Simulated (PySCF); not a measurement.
# C2H8SSeSi: core binding energies at several levels of theory, part 2 of 4

PySCF 2.14.0. Atoms count from 0.

## Step 5: Core holes by ΔSCF: PBE0, X2C

Job settings and geometry (Å):

```
{"job": {"kind": "xps", "xc": "PBE0"}, "charge": 0, "multiplicity": 1}
C     -2.256105     0.036511     0.384186
S     -1.825865    -0.688121    -1.231391
Si     0.259287    -0.245926    -1.311818
Se     1.321774    -1.207690     0.464927
C      2.589250     0.234379     0.847455
H     -1.564826    -0.313211     1.163770
H     -3.272940    -0.303007     0.621689
H     -2.246958     1.134761     0.339659
H      0.698396    -0.776907    -2.634150
H      0.555715     1.220010    -1.227228
H      3.048296    -0.007398     1.815071
H      3.370241     0.284736     0.078812
H      2.068372     1.197413     0.924704
```

Level: delta-SCF UKS PBE0, pcX-2 on the ionised atom, pcseg-1 elsewhere, spin-free X2C.

The program printed:

```text
ground state, core basis on atom 0 (C), 162 functions
  cycle   1  E = -3192.93011944  |g| = 2.83e-01
  cycle   2  E = -3192.92831904  |g| = 2.94e-01
  cycle   3  E = -3192.95628956  |g| = 4.04e-02
  cycle   4  E = -3192.95681716  |g| = 1.29e-02
  cycle   5  E = -3192.95686913  |g| = 3.68e-03
  cycle   6  E = -3192.95687116  |g| = 1.04e-03
  cycle   7  E = -3192.95687202  |g| = 2.64e-04
  E(ground) = -3192.95954164 Eh
hole in C 1s of atom 0
  cycle   1  E = -3181.70347614  |g| = 1.51e+00
  cycle   2  E = -3180.57724375  |g| = 1.95e+00
  cycle   3  E = -3182.14632415  |g| = 4.35e-01
  cycle   4  E = -3182.25038160  |g| = 1.77e-01
  cycle   5  E = -3182.26928835  |g| = 4.83e-02
  cycle   6  E = -3182.27047838  |g| = 1.14e-02
  cycle   7  E = -3182.27057957  |g| = 4.73e-03
  cycle   8  E = -3182.27060143  |g| = 2.03e-03
  cycle   9  E = -3182.27060885  |g| = 9.91e-04
  cycle  10  E = -3182.27060799  |g| = 4.22e-04
  E(ion) = -3182.27325655 Eh   <S^2> = 0.7663   hole on atom = 1.000   binding energy = 290.789 eV
ground state, core basis on atom 1 (S), 173 functions
  cycle   1  E = -3193.09324371  |g| = 2.77e-01
  cycle   2  E = -3193.09332152  |g| = 3.07e-02
  cycle   3  E = -3193.09330762  |g| = 2.38e-02
  cycle   4  E = -3193.09342278  |g| = 5.40e-03
  cycle   5  E = -3193.09342954  |g| = 8.89e-04
  cycle   6  E = -3193.09342987  |g| = 1.10e-04
  E(ground) = -3193.09623930 Eh
hole in S 1s of atom 1
  cycle   1  E = -3100.96332727  |g| = 5.13e+00
  cycle   2  E = -3099.89192670  |g| = 2.43e+00
  cycle   3  E = -3093.71400765  |g| = 2.75e+00
  cycle   4  E = -3102.14115095  |g| = 2.60e-01
  cycle   5  E = -3102.13308558  |g| = 2.90e-01
  cycle   6  E = -3102.17960902  |g| = 2.53e-02
  cycle   7  E = -3102.17996897  |g| = 1.06e-02
  cycle   8  E = -3102.18003519  |g| = 3.74e-03
  cycle   9  E = -3102.18004429  |g| = 1.22e-03
  cycle  10  E = -3102.18004467  |g| = 2.44e-04
  E(ion) = -3102.18291140 Eh   <S^2> = 0.7516   hole on atom = 1.000   binding energy = 2473.878 eV
hole in S 2p of atom 1
  cycle   1  E = -3186.45363069  |g| = 1.52e+00
  cycle   2  E = -3185.26728169  |g| = 1.64e+00
  cycle   3  E = -3186.61033313  |g| = 6.24e-01
  cycle   4  E = -3186.88981842  |g| = 8.58e-02
  cycle   5  E = -3186.89347346  |g| = 6.26e-02
  cycle   6  E = -3186.89540316  |g| = 1.62e-02
  cycle   7  E = -3186.89553510  |g| = 4.41e-03
  cycle   8  E = -3186.89554825  |g| = 9.40e-04
  cycle   9  E = -3186.89554830  |g| = 4.07e-04
  E(ion) = -3186.89842300 Eh   <S^2> = 0.7522   hole on atom = 1.001   binding energy = 168.651 eV
  2p3/2 = 168.345 eV   2p1/2 = 169.570 eV
ground state, core basis on atom 2 (Si), 173 functions
  cycle   1  E = -3193.02350607  |g| = 2.09e-01
  cycle   2  E = -3193.02351656  |g| = 3.04e-02
  cycle   3  E = -3193.02347003  |g| = 2.79e-02
  cycle   4  E = -3193.02367507  |g| = 4.21e-03
  cycle   5  E = -3193.02368011  |g| = 4.66e-04
  E(ground) = -3193.02616189 Eh
hole in Si 1s of atom 2
  cycle   1  E = -3124.13168183  |g| = 4.39e+00
  cycle   2  E = -3124.01628047  |g| = 2.17e+00
  cycle   3  E = -3124.56096868  |g| = 9.65e-01
  cycle   4  E = -3125.15130830  |g| = 3.39e-01
  cycle   5  E = -3125.22809182  |g| = 4.75e-02
  cycle   6  E = -3125.22896675  |g| = 1.92e-02
  cycle   7  E = -3125.22916662  |g| = 5.12e-03
  cycle   8  E = -3125.22918052  |g| = 1.07e-03
  cycle   9  E = -3125.22918092  |g| = 3.38e-04
  E(ion) = -3125.23169046 Eh   <S^2> = 0.7522   hole on atom = 1.000   binding energy = 1844.782 eV
hole in Si 2p of atom 2
  cycle   1  E = -3188.74650819  |g| = 1.23e+00
  cycle   2  E = -3188.41615550  |g| = 1.24e+00
  cycle   3  E = -3189.00087585  |g| = 3.58e-01
  cycle   4  E = -3189.08823502  |g| = 8.36e-02
  cycle   5  E = -3189.09265164  |g| = 1.90e-02
  cycle   6  E = -3189.09285392  |g| = 4.63e-03
  cycle   7  E = -3189.09286697  |g| = 1.23e-03
  cycle   8  E = -3189.09286901  |g| = 5.15e-04
  cycle   9  E = -3189.09286671  |g| = 1.52e-04
  E(ion) = -3189.09536462 Eh   <S^2> = 0.7529   hole on atom = 1.002   binding energy = 106.962 eV
  2p3/2 = 106.788 eV   2p1/2 = 107.406 eV
ground state, core basis on atom 4 (C), 162 functions
  cycle   1  E = -3192.95800514  |g| = 5.83e-02
  cycle   2  E = -3192.95799167  |g| = 1.75e-02
  cycle   3  E = -3192.95798063  |g| = 1.86e-02
  cycle   4  E = -3192.95807392  |g| = 1.41e-03
  cycle   5  E = -3192.95807341  |g| = 2.18e-04
  E(ground) = -3192.96044206 Eh
hole in C 1s of atom 4
  cycle   1  E = -3181.70152263  |g| = 1.51e+00
  cycle   2  E = -3180.14028944  |g| = 2.05e+00
  cycle   3  E = -3182.02895079  |g| = 5.80e-01
  cycle   4  E = -3182.24382196  |g| = 2.18e-01
  cycle   5  E = -3182.27287304  |g| = 6.59e-02
  cycle   6  E = -3182.27519376  |g| = 1.79e-02
  cycle   7  E = -3182.27541504  |g| = 4.92e-03
  cycle   8  E = -3182.27543794  |g| = 1.49e-03
  cycle   9  E = -3182.27544088  |g| = 7.44e-04
  cycle  10  E = -3182.27544319  |g| = 3.11e-04
  E(ion) = -3182.27788531 Eh   <S^2> = 0.7675   hole on atom = 1.000   binding energy = 290.687 eV
```

Wall time 56 s (1 thread of Arm Neoverse V2, shared host); peak memory 0.79 GiB.

The holes in one table. −ε is the ground-state orbital energy:

```csv
hole,stands for,environment,ΔSCF (eV; 2p as the shell's mean),−ε (eV),⟨S²⟩
C1s on C0,C0,methyl carbon bonded to S,290.79,279.2,0.766
S1s on S1,S1,"sulfur bonded to C, Si",2473.88,2429.7,0.752
S2p on S1,S1,"sulfur bonded to C, Si",168.75,161.4,0.752
Si1s on Si2,Si2,"silicon bonded to S, Se, 2 H",1844.78,1807.6,0.752
Si2p on Si2,Si2,"silicon bonded to S, Se, 2 H",106.99,100.4,0.753
C1s on C4,C4,methyl carbon bonded to Se,290.69,279.3,0.768
```

With the spin-orbit splitting: S1 2p3/2 168.35, 2p1/2 169.57 eV; Si2 2p3/2 106.79, 2p1/2 107.41 eV. The table gives each 2p level as the mean over the whole 2p shell (two parts 2p3/2, one part 2p1/2), which differs a little from the single hole in the log.

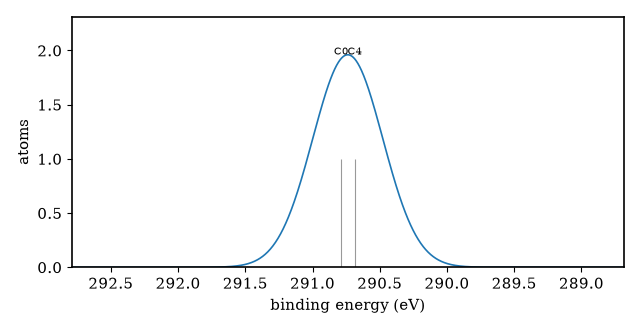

The C1s photoelectron lines, weighted by the number of atoms. Lines are broadened to a width of 0.60 eV (Gaussian).

## Step 6: X-ray photoelectron lines: PBE, X2C

Same as in step 5 but for these lines:

```diff
@@ -1,2 +1,2 @@
-{"job": {"kind": "xps", "xc": "PBE0"}, "charge": 0, "multiplicity": 1}
+{"job": {"kind": "xps", "xc": "PBE"}, "charge": 0, "multiplicity": 1}
 C     -2.256105     0.036511     0.384186
```

Method: delta-SCF UKS PBE, pcX-2 on the ionised atom, pcseg-1 elsewhere, spin-free X2C.

The program printed:

```text
ground state, core basis on atom 0 (C), 162 functions
  cycle   1  E = -3192.76623141  |g| = 4.02e-01
  cycle   2  E = -3192.70215932  |g| = 6.17e-01
  cycle   3  E = -3192.81303125  |g| = 9.20e-02
  cycle   4  E = -3192.81597719  |g| = 2.60e-02
  cycle   5  E = -3192.81619943  |g| = 7.63e-03
  cycle   6  E = -3192.81621752  |g| = 2.67e-03
  cycle   7  E = -3192.81621744  |g| = 5.24e-04
  cycle   8  E = -3192.81621597  |g| = 1.50e-04
  E(ground) = -3192.81993518 Eh
hole in C 1s of atom 0
  cycle   1  E = -3181.57676248  |g| = 1.52e+00
  cycle   2  E = -3179.00768637  |g| = 2.44e+00
  cycle   3  E = -3181.51584461  |g| = 9.16e-01
  cycle   4  E = -3182.05728331  |g| = 3.85e-01
  cycle   5  E = -3182.13038157  |g| = 1.66e-01
  cycle   6  E = -3182.14305934  |g| = 6.10e-02
  cycle   7  E = -3182.14534352  |g| = 1.44e-02
  cycle   8  E = -3182.14544994  |g| = 4.06e-03
  cycle   9  E = -3182.14546348  |g| = 7.32e-04
  cycle  10  E = -3182.14546210  |g| = 4.09e-04
  E(ion) = -3182.14913974 Eh   <S^2> = 0.7629   hole on atom = 1.000   binding energy = 290.367 eV
ground state, core basis on atom 1 (S), 173 functions
  cycle   1  E = -3192.95336948  |g| = 3.54e-01
  cycle   2  E = -3192.95340234  |g| = 4.68e-02
  cycle   3  E = -3192.95318071  |g| = 4.48e-02
  cycle   4  E = -3192.95360439  |g| = 1.26e-02
  cycle   5  E = -3192.95364988  |g| = 3.11e-03
  cycle   6  E = -3192.95364972  |g| = 4.89e-04
  E(ground) = -3192.95753177 Eh
hole in S 1s of atom 1
  cycle   1  E = -3100.86455594  |g| = 5.17e+00
  cycle   2  E = -3098.98783124  |g| = 2.89e+00
  cycle   3  E = -3089.82339323  |g| = 3.22e+00
  cycle   4  E = -3102.02789950  |g| = 3.28e-01
  cycle   5  E = -3101.94107064  |g| = 5.10e-01
  cycle   6  E = -3102.08822758  |g| = 5.18e-02
  cycle   7  E = -3102.08982191  |g| = 2.05e-02
  cycle   8  E = -3102.09008810  |g| = 4.07e-03
  cycle   9  E = -3102.09009489  |g| = 2.62e-03
  cycle  10  E = -3102.09010014  |g| = 5.96e-04
  cycle  11  E = -3102.09009942  |g| = 1.19e-04
  E(ion) = -3102.09405755 Eh   <S^2> = 0.7512   hole on atom = 1.000   binding energy = 2472.521 eV
hole in S 2p of atom 1
  cycle   1  E = -3186.32629032  |g| = 1.53e+00
  cycle   2  E = -3184.28757548  |g| = 2.00e+00
  cycle   3  E = -3186.14009843  |g| = 9.33e-01
  cycle   4  E = -3186.75802815  |g| = 1.30e-01
  cycle   5  E = -3186.75946654  |g| = 1.41e-01
  cycle   6  E = -3186.77052931  |g| = 3.45e-02
  cycle   7  E = -3186.77119696  |g| = 1.09e-02
  cycle   8  E = -3186.77128952  |g| = 1.89e-03
  cycle   9  E = -3186.77129325  |g| = 7.38e-04
  cycle  10  E = -3186.77129321  |g| = 2.14e-04
  E(ion) = -3186.77525995 Eh   <S^2> = 0.7514   hole on atom = 1.001   binding energy = 168.228 eV
  2p3/2 = 167.943 eV   2p1/2 = 169.182 eV
ground state, core basis on atom 2 (Si), 173 functions
  cycle   1  E = -3192.88335369  |g| = 2.67e-01
  cycle   2  E = -3192.88317944  |g| = 4.93e-02
  cycle   3  E = -3192.88250793  |g| = 6.16e-02
  cycle   4  E = -3192.88354460  |g| = 1.27e-02
  cycle   5  E = -3192.88359757  |g| = 1.38e-03
  cycle   6  E = -3192.88359967  |g| = 4.40e-04
  E(ground) = -3192.88706507 Eh
hole in Si 1s of atom 2
  cycle   1  E = -3124.02870442  |g| = 4.42e+00
  cycle   2  E = -3122.59912203  |g| = 2.85e+00
  cycle   3  E = -3123.32915886  |g| = 1.46e+00
  cycle   4  E = -3124.83186204  |g| = 6.73e-01
  cycle   5  E = -3125.12015660  |g| = 1.72e-01
  cycle   6  E = -3125.12808045  |g| = 1.06e-01
  cycle   7  E = -3125.13437876  |g| = 3.68e-02
  cycle   8  E = -3125.13535144  |g| = 9.92e-03
  cycle   9  E = -3125.13541607  |g| = 3.03e-03
  cycle  10  E = -3125.13541850  |g| = 1.13e-03
  cycle  11  E = -3125.13542180  |g| = 1.72e-04
  E(ion) = -3125.13892311 Eh   <S^2> = 0.7516   hole on atom = 1.000   binding energy = 1843.521 eV
hole in Si 2p of atom 2
  cycle   1  E = -3188.61939801  |g| = 1.24e+00
  cycle   2  E = -3187.41400530  |g| = 1.81e+00
  cycle   3  E = -3188.72497845  |g| = 5.62e-01
  cycle   4  E = -3188.94017583  |g| = 2.07e-01
  cycle   5  E = -3188.96662785  |g| = 5.99e-02
  cycle   6  E = -3188.96862968  |g| = 1.91e-02
  cycle   7  E = -3188.96882662  |g| = 6.38e-03
  cycle   8  E = -3188.96884884  |g| = 2.15e-03
  cycle   9  E = -3188.96885244  |g| = 5.60e-04
  cycle  10  E = -3188.96885241  |g| = 1.68e-04
  E(ion) = -3188.97234199 Eh   <S^2> = 0.7518   hole on atom = 1.002   binding energy = 106.525 eV
  2p3/2 = 106.355 eV   2p1/2 = 106.981 eV
ground state, core basis on atom 4 (C), 162 functions
  cycle   1  E = -3192.81723330  |g| = 7.30e-02
  cycle   2  E = -3192.81707730  |g| = 3.09e-02
  cycle   3  E = -3192.81691333  |g| = 3.91e-02
  cycle   4  E = -3192.81734114  |g| = 4.61e-03
  cycle   5  E = -3192.81734778  |g| = 8.97e-04
  cycle   6  E = -3192.81734850  |g| = 2.28e-04
  E(ground) = -3192.82067142 Eh
hole in C 1s of atom 4
  cycle   1  E = -3181.57583427  |g| = 1.52e+00
  cycle   2  E = -3177.79883208  |g| = 2.68e+00
  cycle   3  E = -3181.13984856  |g| = 1.11e+00
  cycle   4  E = -3181.97588394  |g| = 4.78e-01
  cycle   5  E = -3182.11799698  |g| = 2.17e-01
  cycle   6  E = -3182.14586197  |g| = 8.71e-02
  cycle   7  E = -3182.15034269  |g| = 2.78e-02
  cycle   8  E = -3182.15087093  |g| = 9.34e-03
  cycle   9  E = -3182.15092804  |g| = 2.69e-03
  cycle  10  E = -3182.15093386  |g| = 6.26e-04
  cycle  11  E = -3182.15093385  |g| = 3.74e-04
  E(ion) = -3182.15436008 Eh   <S^2> = 0.7642   hole on atom = 1.000   binding energy = 290.245 eV
```

Wall time 23 s (1 thread of Arm Neoverse V2, shared host); peak memory 0.68 GiB.

Binding energies by hole, beside the orbital energy of the ground state; the difference holds orbital relaxation and, for a density functional, its self-interaction error:

```csv
hole,stands for,environment,ΔSCF (eV; 2p as the shell's mean),−ε (eV),⟨S²⟩
C1s on C0,C0,methyl carbon bonded to S,290.37,270.0,0.763
S1s on S1,S1,"sulfur bonded to C, Si",2472.52,2402.9,0.751
S2p on S1,S1,"sulfur bonded to C, Si",168.36,154.7,0.751
Si1s on Si2,Si2,"silicon bonded to S, Se, 2 H",1843.52,1784.3,0.752
Si2p on Si2,Si2,"silicon bonded to S, Se, 2 H",106.56,94.8,0.752
C1s on C4,C4,methyl carbon bonded to Se,290.25,270.0,0.764
```

With the spin-orbit splitting: S1 2p3/2 167.94, 2p1/2 169.18 eV; Si2 2p3/2 106.35, 2p1/2 106.98 eV. The table gives each 2p level as the mean over the whole 2p shell (two parts 2p3/2, one part 2p1/2), which differs a little from the single hole in the log.

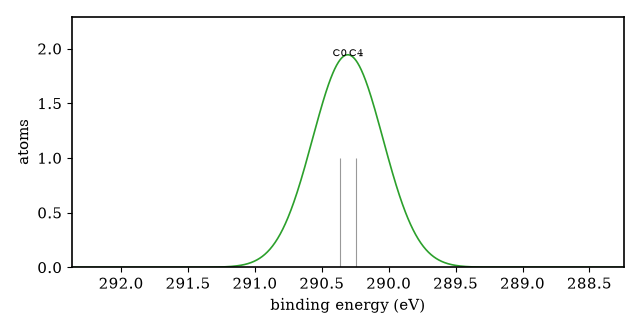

The C1s photoelectron lines, weighted by the number of atoms. Lines are broadened to a width of 0.60 eV (Gaussian).

## Step 7: X-ray photoelectron lines: HF, X2C

Same as in step 6 but for these lines:

```diff
@@ -1,2 +1,2 @@
-{"job": {"kind": "xps", "xc": "PBE"}, "charge": 0, "multiplicity": 1}
+{"job": {"kind": "xps", "xc": "HF"}, "charge": 0, "multiplicity": 1}
 C     -2.256105     0.036511     0.384186
```

Method: delta-SCF UKS HF, pcX-2 on the ionised atom, pcseg-1 elsewhere, spin-free X2C.

The program printed:

```text
ground state, core basis on atom 0 (C), 162 functions
  cycle   1  E = -3189.90231171  |g| = 4.41e-01
  cycle   2  E = -3189.96811303  |g| = 2.06e-01
  cycle   3  E = -3189.98052325  |g| = 4.51e-02
  cycle   4  E = -3189.98164392  |g| = 9.02e-03
  cycle   5  E = -3189.98168893  |g| = 3.28e-03
  cycle   6  E = -3189.98169604  |g| = 9.83e-04
  cycle   7  E = -3189.98169683  |g| = 2.23e-04
  E(ground) = -3189.98169683 Eh
hole in C 1s of atom 0
  cycle   1  E = -3178.71345186  |g| = 1.49e+00
  cycle   2  E = -3179.03610967  |g| = 8.36e-01
  cycle   3  E = -3179.27361945  |g| = 1.18e-01
  cycle   4  E = -3179.28028818  |g| = 2.47e-02
  cycle   5  E = -3179.28109742  |g| = 1.56e-02
  cycle   6  E = -3179.28167941  |g| = 8.42e-03
  cycle   7  E = -3179.28189030  |g| = 3.76e-03
  cycle   8  E = -3179.28193281  |g| = 1.60e-03
  cycle   9  E = -3179.28194010  |g| = 7.79e-04
  cycle  10  E = -3179.28194203  |g| = 4.18e-04
  E(ion) = -3179.28194203 Eh   <S^2> = 0.8013   hole on atom = 1.000   binding energy = 291.155 eV
ground state, core basis on atom 1 (S), 173 functions
  cycle   1  E = -3190.11864760  |g| = 9.87e-02
  cycle   2  E = -3190.11885153  |g| = 9.26e-03
  cycle   3  E = -3190.11886361  |g| = 2.93e-03
  cycle   4  E = -3190.11886587  |g| = 8.82e-04
  cycle   5  E = -3190.11886627  |g| = 2.82e-04
  E(ground) = -3190.11886627 Eh
hole in S 1s of atom 1
  cycle   1  E = -3097.88470537  |g| = 5.05e+00
  cycle   2  E = -3098.92048909  |g| = 1.15e+00
  cycle   3  E = -3099.06936943  |g| = 1.36e-01
  cycle   4  E = -3099.07503594  |g| = 2.75e-02
  cycle   5  E = -3099.07537723  |g| = 5.76e-03
  cycle   6  E = -3099.07541002  |g| = 2.68e-03
  cycle   7  E = -3099.07542033  |g| = 1.28e-03
  cycle   8  E = -3099.07542452  |g| = 5.87e-04
  cycle   9  E = -3099.07542543  |g| = 2.86e-04
  E(ion) = -3099.07542543 Eh   <S^2> = 0.7540   hole on atom = 1.000   binding energy = 2477.418 eV
hole in S 2p of atom 1
  cycle   1  E = -3183.49022091  |g| = 1.49e+00
  cycle   2  E = -3183.85614656  |g| = 5.57e-01
  cycle   3  E = -3183.92232824  |g| = 3.56e-02
  cycle   4  E = -3183.92324835  |g| = 1.59e-02
  cycle   5  E = -3183.92346465  |g| = 7.24e-03
  cycle   6  E = -3183.92355761  |g| = 3.97e-03
  cycle   7  E = -3183.92359605  |g| = 1.80e-03
  cycle   8  E = -3183.92360587  |g| = 6.81e-04
  cycle   9  E = -3183.92360702  |g| = 2.92e-04
  E(ion) = -3183.92360702 Eh   <S^2> = 0.7645   hole on atom = 1.001   binding energy = 168.582 eV
  2p3/2 = 168.170 eV   2p1/2 = 169.354 eV
ground state, core basis on atom 2 (Si), 173 functions
  cycle   1  E = -3190.04971977  |g| = 7.29e-02
  cycle   2  E = -3190.04993218  |g| = 8.06e-03
  cycle   3  E = -3190.04994763  |g| = 2.74e-03
  cycle   4  E = -3190.04995040  |g| = 8.57e-04
  cycle   5  E = -3190.04995094  |g| = 2.26e-04
  E(ground) = -3190.04995094 Eh
hole in Si 1s of atom 2
  cycle   1  E = -3121.06453667  |g| = 4.32e+00
  cycle   2  E = -3121.94969547  |g| = 1.09e+00
  cycle   3  E = -3122.11695847  |g| = 1.83e-01
  cycle   4  E = -3122.13407086  |g| = 5.24e-02
  cycle   5  E = -3122.13589040  |g| = 8.18e-03
  cycle   6  E = -3122.13603204  |g| = 3.68e-03
  cycle   7  E = -3122.13606419  |g| = 2.03e-03
  cycle   8  E = -3122.13607588  |g| = 1.03e-03
  cycle   9  E = -3122.13607996  |g| = 5.30e-04
  cycle  10  E = -3122.13608124  |g| = 1.69e-04
  E(ion) = -3122.13608124 Eh   <S^2> = 0.7564   hole on atom = 1.000   binding energy = 1848.031 eV
hole in Si 2p of atom 2
  cycle   1  E = -3185.77981932  |g| = 1.21e+00
  cycle   2  E = -3186.03526368  |g| = 5.00e-01
  cycle   3  E = -3186.11517241  |g| = 7.43e-02
  cycle   4  E = -3186.11882674  |g| = 2.22e-02
  cycle   5  E = -3186.11936138  |g| = 7.97e-03
  cycle   6  E = -3186.11953841  |g| = 4.30e-03
  cycle   7  E = -3186.11959363  |g| = 2.41e-03
  cycle   8  E = -3186.11961604  |g| = 1.19e-03
  cycle   9  E = -3186.11962243  |g| = 4.42e-04
  E(ion) = -3186.11962243 Eh   <S^2> = 0.7683   hole on atom = 1.002   binding energy = 106.950 eV
  2p3/2 = 106.741 eV   2p1/2 = 107.336 eV
ground state, core basis on atom 4 (C), 162 functions
  cycle   1  E = -3189.98264522  |g| = 2.90e-02
  cycle   2  E = -3189.98278149  |g| = 4.97e-03
  cycle   3  E = -3189.98279076  |g| = 2.15e-03
  cycle   4  E = -3189.98279239  |g| = 5.35e-04
  cycle   5  E = -3189.98279261  |g| = 1.42e-04
  E(ground) = -3189.98279261 Eh
hole in C 1s of atom 4
  cycle   1  E = -3178.70919939  |g| = 1.49e+00
  cycle   2  E = -3179.01819849  |g| = 8.66e-01
  cycle   3  E = -3179.27701347  |g| = 1.20e-01
  cycle   4  E = -3179.28422795  |g| = 2.61e-02
  cycle   5  E = -3179.28511459  |g| = 1.63e-02
  cycle   6  E = -3179.28577101  |g| = 8.90e-03
  cycle   7  E = -3179.28604061  |g| = 3.81e-03
  cycle   8  E = -3179.28609017  |g| = 1.65e-03
  cycle   9  E = -3179.28609878  |g| = 7.98e-04
  cycle  10  E = -3179.28610102  |g| = 4.17e-04
  E(ion) = -3179.28610102 Eh   <S^2> = 0.8082   hole on atom = 1.000   binding energy = 291.072 eV
```

It took 39 s on 1 thread of Arm Neoverse V2, shared host; peak memory 0.71 GiB.

Binding energies by hole, beside the orbital energy of the ground state; the difference holds orbital relaxation and, for a density functional, its self-interaction error:

```csv
hole,stands for,environment,ΔSCF (eV; 2p as the shell's mean),−ε (eV),⟨S²⟩
C1s on C0,C0,methyl carbon bonded to S,291.16,306.6,0.801
S1s on S1,S1,"sulfur bonded to C, Si",2477.42,2509.8,0.754
S2p on S1,S1,"sulfur bonded to C, Si",168.56,180.4,0.765
Si1s on Si2,Si2,"silicon bonded to S, Se, 2 H",1848.03,1877.2,0.756
Si2p on Si2,Si2,"silicon bonded to S, Se, 2 H",106.94,116.2,0.768
C1s on C4,C4,methyl carbon bonded to Se,291.07,306.8,0.808
```

With the spin-orbit splitting: S1 2p3/2 168.17, 2p1/2 169.35 eV; Si2 2p3/2 106.74, 2p1/2 107.34 eV. The table gives each 2p level as the mean over the whole 2p shell (two parts 2p3/2, one part 2p1/2), which differs a little from the single hole in the log.

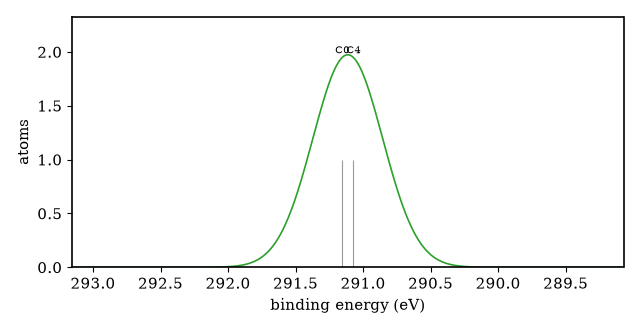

The C1s photoelectron lines, weighted by the number of atoms. Lines are broadened to a width of 0.60 eV (Gaussian).

(Part 2 of 4 ends here.)
